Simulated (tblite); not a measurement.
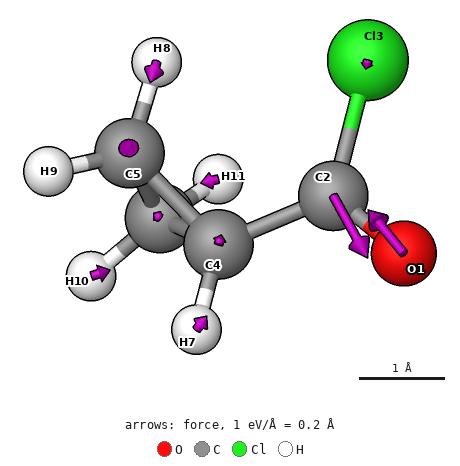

Starting geometry of C4H5ClO with the computed forces as purple arrows. A ball-and-stick model, seen at a tilt.

All numbers below come from tblite 0.8.0, GFN2-xTB geometry optimisation, gas phase. 

What follows when this structure is relaxed?

Answer. It isn't relaxed: the largest force vector, on a C atom, is 4.76 eV/Å. The final displacements follow the starting forces only in part (cosine between the two patterns 0.38). The largest move after the best rigid fit is that of the Cl atom, 0.23 Å. Largest moves by element: Cl 0.23 Å, H 0.21 Å, C 0.11 Å, O 0.01 Å. Some distances before and after: C–O 1.253 → 1.187 Å, C–H 1.122 → 1.079 Å, C–C 1.521 → 1.481 Å, C–C 1.492 → 1.460 Å. Among the angles between lasting bonds that change: C–C–C 111.4° → 121.2°, C–C–H 120.6° → 111.4°, O–C–C 118.7° → 127.4°. After 48 geometry steps the energy has fallen by 14.1 kcal/mol. The run took 0.16 s on 1 thread of Arm Neoverse V2 (shared host).
